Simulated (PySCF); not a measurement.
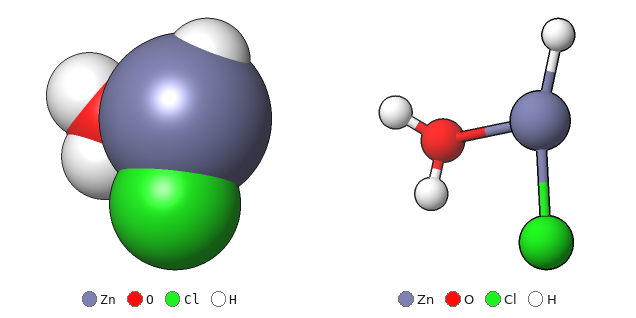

(Drawn from a calculation with PySCF.)

The same structure drawn twice, from different directions.

Identify the structure.

The molecule is ClH3OZn. This geometry has C1 symmetry. Coordination, clear cases only: 1 O trigonal pyramidal.

Cost: the PBE0-D4/def2-TZVP run behind this (6 atoms in its input) took 3.6 min (wall time) on 4 threads of Arm Neoverse V1. The host was shared with other jobs, which can slow a run.
